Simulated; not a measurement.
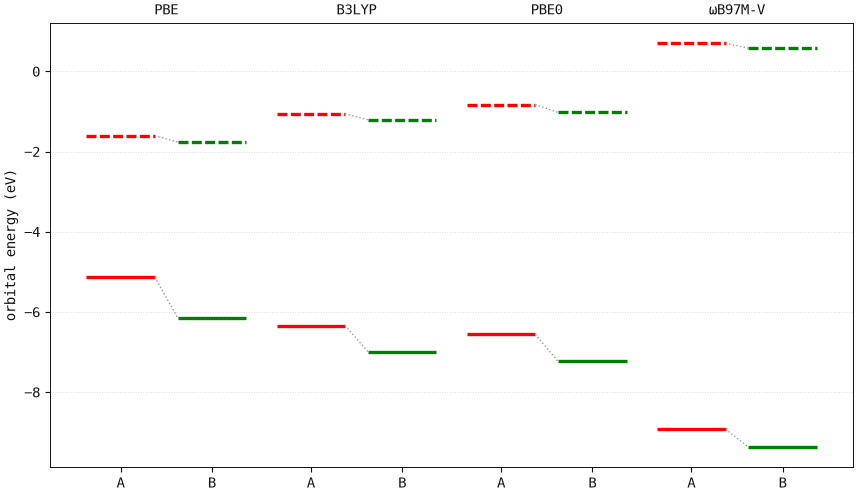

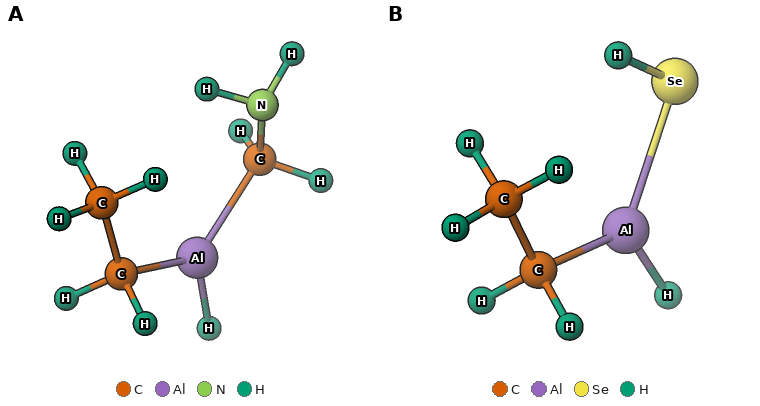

One change: A, C₃H₁₀AlN (SMILES C[CH2][AlH][CH2]N), becomes B, C₂H₇AlSe (SMILES C[CH2][AlH][SeH]). CH₄N (bound through C) on Al is replaced by SeH. HOMO (solid) and LUMO (dashed) computed in def2-TZVPP at PBE0-D4/def2-TZVP geometries, both minima by their frequencies, gas phase. Empty levels above zero depend strongly on the basis.

Q: What does the change do to HOMO and LUMO?

A: PBE: the HOMO falls by 1.01 eV, the LUMO falls by 0.16 eV, and the separation goes from 3.53 to 4.38 eV. B3LYP: the HOMO falls by 0.65 eV, the LUMO falls by 0.15 eV, and the separation goes from 5.28 to 5.78 eV. PBE0: the HOMO falls by 0.68 eV, the LUMO falls by 0.19 eV, and the separation goes from 5.73 to 6.21 eV. ωB97M-V: the HOMO falls by 0.45 eV, the LUMO falls by 0.12 eV, and the separation goes from 9.62 to 9.95 eV.

Q: Do the functionals agree on the effect?

A: They agree on the direction for both levels; the HOMO shift lies between −1.01 and −0.45 eV and the LUMO shift between −0.19 and −0.12 eV, while the separations themselves differ by up to 6.1 eV between functionals.

Known limits of this run: one conformer of each flexible molecule.
